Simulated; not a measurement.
Run report: ZnF₂, dielectric-response calculation

- system: ZnF₂ (P4₂/mnm, 6 atoms in the cell)
- method: DFT, PBE, plane waves, PAW, no spin polarisation

The structure was built on a prototype by a generator. The geometry comes from this level: r2SCAN. Figures and captions count atoms from 1; the log counts them from 0 in places.

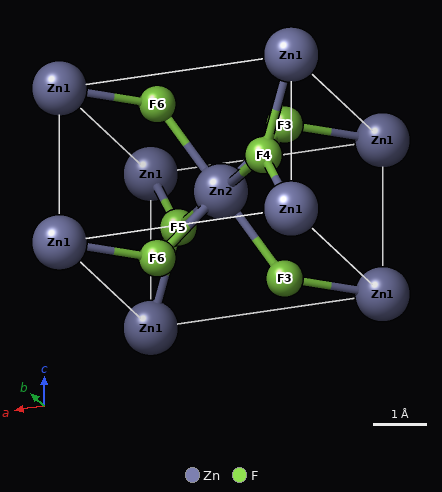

Figure 1. The structure as given in the input (ball-and-stick view of the cell of the calculation, seen at an oblique angle; atoms are numbered from 1 in the order of the input).

**Results in brief**

| quantity | value |
| --- | --- |
| outcome | converged |
| space group (tolerance 0.01 Å) | P4₂/mnm (136) |
| electrons treated | 52 |
| free energy | −9874.1210 eV |
| Fermi energy | 3.789 eV |
| gap on the k-point mesh | 3.58 eV |
| ε∞ (xx, yy, zz) | 2.53, 2.53, 2.64 |
| Born charges (mean of the diagonal) | Zn1, Zn2 (2.30 e); all 4 F atoms (−1.15 e) |
| hardware | 4 threads of AMD EPYC (Zen 3), 192 GiB of memory available, shared host |
| wall time | 21 s (CPU time 72 s) |
| peak memory | 0.72 GiB |

**The input**
```yaml
crystal:
  lattice:
    - [4.7033647461, 0.0, 0.0]
    - [0.0, 4.7033647461, 0.0]
    - [0.0, 0.0, 3.1267863742]
  atoms:
    - { symbol: Zn, position: [0.0, 0.0, 0.0] }
    - { symbol: Zn, position: [0.5, 0.5, 0.5] }
    - { symbol: F, position: [0.3031901712, 0.3031901712, 0.0] }
    - { symbol: F, position: [0.1968098288, 0.8031901712, 0.5] }
    - { symbol: F, position: [0.8031901712, 0.1968098288, 0.5] }
    - { symbol: F, position: [0.6968098288, 0.6968098288, 0.0] }
kpoints:
  mp_grid: { grid: [4, 4, 6] }
hamiltonian:
  xc: pbe
scf:
  occupations: { method: fixed }
dielectric: {}
```

Command:
```bash
dft run input.yaml --threads 4 --pin off --max-ram 7372MiB --backend cpu --events-out ev --progress --plain --runs-dir out
```

**What the program printed**
```
Engine: dft, x86_64-unknown-linux-gnu
Pseudopotentials: kind: paw
Pseudopotential: Zn, paw, valence charge 12, recommended cutoff 420 eV (normal), Zn.paw
Pseudopotential: F, paw, valence charge 7, recommended cutoff 420 eV (normal), F.paw
Functional definition: PBE
  parameter kappa = 0.804
  parameter beta = 0.06672455060314922
  exchange = pbe_x(kappa = kappa, mu = beta*pi^2/3)
  correlation = pbe_c(beta = beta)
Crystal: 6 atoms, lattice volume = 69.170 Å³
Basis set: ecut = 420 eV, 1379 PW (Γ), exchange–correlation on 64×64×48 points (8 copies of the dense FFT grid, shifted against one another)
Bands: 32, of which v1, the nominal top of the filled ones, is band 26 counted from 1 (25 counted from 0)
Symmetry: 16 space group operations
k-points: 42 of 96 (irreducible under 2 space group operations, time reversal used)
Non-local potential: Zn, projectors of the file, l = 0: 2, l = 1: 2, l = 2: 3, l = 3: 1
Non-local potential: F, projectors of the file, l = 0: 2, l = 1: 2, l = 2: 1
PAW form: soft (Blöchl's): semilocal exchange-correlation on the pseudo side does not see the compensation charge
PAW one-centre angular grid: Zn, 590 points (default); XC on 64 Gauss nodes
PAW one-centre angular grid: F, 110 points (default); XC on 64 Gauss nodes
Initial density: superposition of atomic densities (neutral atoms: chi_scale 0, normalization atom), corrected by the library's trained network
Initial wavefunctions: pseudopotential atomic-orbital guess
Functional: x = pbe(κ = 0.804, μ = 0.2195149727645171), c = pbe(β = 0.06672455060314922)
SCF iter   1: F=—  HF=-9874.119943 eV  |F-HF|=—  |Δ(HF+E_count)|=         —  Δρ=8.88e-4  dr2=1.60e-4  ethr=1.77e-3  ⟨swp⟩=5.2  Hψ=5058  notcnv=0  defer=163
preconditioner: auto → Resta (q_TF=auto, 2.602 Å⁻¹)  ε∞=4.9  [insulator: Δε(μ)=3.585 eV  Ē_g=16.255 eV  n_scr=18 (ndim 8)  ℏωp=32.2 eV  f_vac=0.119  ε∞_Penn≈4.9]
SCF iter   2: F=—  HF=-9874.120852 eV  |F-HF|=—  |Δ(HF+E_count)|=   9.09e-4  Δρ=4.47e-4  dr2=5.00e-5  ethr=3.08e-7  ⟨swp⟩=2.6  Hψ=3066  notcnv=0  defer=168
SCF iter   3: F=—  HF=-9874.120978 eV  |F-HF|=—  |Δ(HF+E_count)|=   1.26e-4  Δρ=2.35e-4  dr2=1.33e-5  ethr=9.62e-8  ⟨swp⟩=2.1  Hψ=2140  notcnv=0  defer=164
SCF iter   4: F=—  HF=-9874.121046 eV  |F-HF|=—  |Δ(HF+E_count)|=   6.76e-5  Δρ=5.34e-5  dr2=1.75e-6  ethr=2.55e-8  ⟨swp⟩=2.0  Hψ=2202  notcnv=0  defer=131
SCF iter   5: F=—  HF=-9874.121048 eV  |F-HF|=—  |Δ(HF+E_count)|=   1.95e-6  Δρ=3.60e-5  dr2=5.08e-7  ethr=3.37e-9  ⟨swp⟩=2.0  Hψ=2194  notcnv=0  defer=77
SCF iter   6: F=—  HF=-9874.121048 eV  |F-HF|=—  |Δ(HF+E_count)|=   1.44e-7  Δρ=8.93e-6  dr2=4.00e-8  ethr=9.78e-10  ⟨swp⟩=2.0  Hψ=2191  notcnv=0  defer=77
SCF iter   7: F=—  HF=-9874.121048 eV  |F-HF|=—  |Δ(HF+E_count)|=   7.98e-8  Δρ=1.37e-6  dr2=8.43e-10  ethr=7.70e-11  ⟨swp⟩=2.0  Hψ=2082  notcnv=0  defer=77
SCF iter   8: F=-9874.121048 eV  HF=-9874.121048 eV  |F-HF|=2.91e-11  |Δ(HF+E_count)|=   2.53e-9  Δρ=1.83e-7  dr2=1.90e-11  ethr=1.00e-12  ⟨swp⟩=6.2  Hψ=5383  notcnv=0
SCF 1 converged in 8 iterations: F = -9874.121048 eV  dr2 = 1.90e-11
  greatest PAW one-centre occupation: 0.995 electrons in one spin orbital (limit 2), on the Zn atom at site 1 (counted from 0), in its partial waves of l = 2
DFPT response loops at Γ: preconditioner auto → none (the input reference at scf.mixing.eps_inf says where Resta's filter doesn't serve); β = 0.50; Broyden in place of MSR1
── the response to a field inside a basis, on 4×4×6 k-points: an SCF that follows is theirs, and a resumed run solves both again ──
Bands: 27, of which v1, the nominal top of the filled ones, is band 26 counted from 1 (25 counted from 0)
k-points: 9 of 96
Initial density: handed on by an earlier stage of this run
Initial wavefunctions: pseudopotential atomic-orbital guess (no wavefunctions were taken with the density)
Eigensolver: Dense (9 Hₖ)
SCF iter   1: F=—  HF=-9874.093502 eV  |F-HF|=—  |Δ(HF+E_count)|=         —  Δρ=6.74e-4  dr2=8.21e-5  ethr=1.00e-1
preconditioner: auto → Resta (q_TF=auto, 2.602 Å⁻¹)  ε∞=7.8  [insulator: Δε(μ)=4.324 eV  Ē_g=12.376 eV  n_scr=18 (ndim 8)  ℏωp=32.2 eV  f_vac=0.120  ε∞_Penn≈7.8]
SCF iter   2: F=—  HF=-9874.093509 eV  |F-HF|=—  |Δ(HF+E_count)|=   6.55e-6  Δρ=3.72e-4  dr2=4.43e-5  ethr=1.58e-7
SCF iter   3: F=—  HF=-9874.093513 eV  |F-HF|=—  |Δ(HF+E_count)|=   4.42e-6  Δρ=1.09e-4  dr2=2.23e-6  ethr=8.52e-8
SCF iter   4: F=—  HF=-9874.093511 eV  |F-HF|=—  |Δ(HF+E_count)|=   2.58e-6  Δρ=3.29e-5  dr2=3.98e-7  ethr=4.29e-9
SCF iter   5: F=-9874.093511 eV  HF=-9874.093511 eV  |F-HF|=8.41e-8  |Δ(HF+E_count)|=   7.03e-8  Δρ=1.16e-5  dr2=3.65e-8  ethr=7.66e-10
SCF 1 converged in 5 iterations: F = -9874.093511 eV  dr2 = 3.65e-8
DFPT response loops at Γ: mixed as the last ones told, above
SCF converged after 8 iterations
Free energy (F): -9874.121048 eV
Harris-Foulkes:  -9874.121048 eV  (|F-HF|=2.91e-11)
Internal energy: -9874.121048 eV  (E = F + TS)
E sigma→0 (E₀):  -9874.121048 eV
Fermi energy:    3.789245 eV
--- Per-component energies (eV) ---
  E_band       = -100.477340
  E_kinetic    = 1088.429706
  E_local      = -5762.034463  (includes V_loc(G=0)·N_el)
  E_nonlocal   = 1544.403551
  E_hartree    = 2313.869341
  E_xc         = -588.912123
  E_vxc        = -507.351755  (∫ρ·V_xc dr)
  E_paw        = -4477.902803  (= ΣΔE_a)
  E_vpaw       = -1091.670392  (= ΣTr[D̂ρ^β])
  E_aug_tail   = 0.007493  (compensation charges beyond the density's cutoff)
  E_ewald      = -3991.981750
  E_smearing   = -0.000000  (= −TS)
  E_closure    = 0.000000  (closes the sum)
  Σ components = -9874.121048   (vs F -9874.121048, Δ=0.00e0)
--- Band table (eV; the first three rows and the last of 42) ---
  k-point 0: bands = ["-18.0841", "-17.3101", "-17.3101", "-17.2684", "-2.4423", "-1.5782", "-0.8018", "-0.8018", "-0.7434", "0.4069", "0.4069", "0.5568", "0.6831", "0.7568", "0.7994", "0.7994", "0.8508", "1.2622", "1.7426", "2.1513", "2.2566", "2.2566", "2.6182", "3.4462", "3.4462", "3.7892", "7.3738", "13.2341", "13.5214", "13.5214", "17.3214", "17.3811"]
  k-point 1: bands = ["-17.9940", "-17.2977", "-17.2977", "-17.2814", "-2.2234", "-1.4899", "-0.8438", "-0.8438", "-0.5826", "-0.0953", "0.4636", "0.5882", "0.5882", "0.6704", "0.6704", "0.7559", "0.8450", "1.3397", "1.7092", "2.1239", "2.2883", "2.2883", "2.4937", "3.1375", "3.1375", "3.5781", "8.2851", "13.3626", "14.2523", "14.2523", "17.1456", "17.4346"]
  k-point 2: bands = ["-17.7689", "-17.3503", "-17.2727", "-17.2727", "-1.6820", "-1.3198", "-0.8192", "-0.7497", "-0.7497", "-0.3129", "-0.1566", "0.2066", "0.2066", "0.6773", "0.8368", "0.9002", "0.9002", "1.0624", "2.0636", "2.1219", "2.2210", "2.3094", "2.3094", "2.7320", "2.7320", "3.0258", "10.1927", "13.2852", "15.8601", "15.8601", "16.2377", "16.4991"]
  k-point 41: bands = ["-17.4768", "-17.4768", "-17.2966", "-17.2966", "-1.7031", "-1.7031", "-0.9145", "-0.9145", "-0.6863", "-0.6863", "-0.3153", "-0.3153", "0.5524", "0.5524", "0.9092", "0.9092", "1.2148", "1.2148", "2.2947", "2.2947", "2.3074", "2.3074", "2.5497", "2.5497", "2.9873", "2.9873", "11.9793", "11.9793", "15.3583", "15.3583", "16.1665", "16.1665"]
--- Dielectric response (ions clamped): 3 representative field directions + reference, inside a basis on a mesh of 96 k-points (Σ response iterations 18) ---
  ε∞ (high-frequency dielectric tensor):
        2.530696     0.000000     0.000000
        0.000000     2.530696     0.000000
        0.000000     0.000000     2.638082
  Born effective charges Z* (e; rows j = field, columns β = displacement):
    site 0:
         2.24289    0.15987    0.00000
         0.15987    2.24289    0.00000
         0.00000    0.00000    2.42863
    site 1:
         2.24289   -0.15987    0.00000
        -0.15987    2.24289    0.00000
         0.00000    0.00000    2.42863
    site 2:
        -1.12144   -0.42061    0.00000
        -0.42061   -1.12144    0.00000
         0.00000    0.00000   -1.21432
    site 3:
        -1.12144    0.42061    0.00000
         0.42061   -1.12144    0.00000
         0.00000    0.00000   -1.21432
    site 4:
        -1.12144    0.42061    0.00000
         0.42061   -1.12144    0.00000
         0.00000    0.00000   -1.21432
    site 5:
        -1.12144   -0.42061    0.00000
        -0.42061   -1.12144    0.00000
         0.00000    0.00000   -1.21432
  Z* charge neutrality: 3.324e-3 e pre-enforcement
  solved inside a basis spanned on kpoints, on 4×4×6 k-points, its susceptibility summed on 6×6×10: ε∞ is read to err by 5.7e-3, Z* by 1.3e-2 e (field_mesh: kpoints solves on kpoints); Z* is corrected for what the basis lacks
```

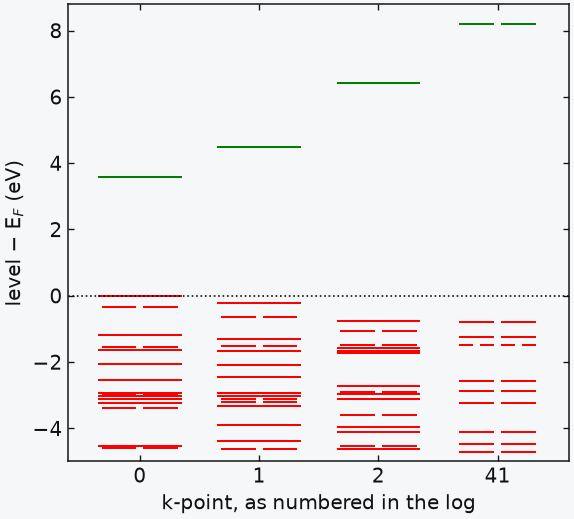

Figure 2. Kohn–Sham levels near the Fermi level (dotted) at the few k-points that the log prints; levels within 0.02 eV of each other stand side by side. Among these points the highest filled and lowest empty levels are 3.58 eV apart, which is the gap on the mesh.
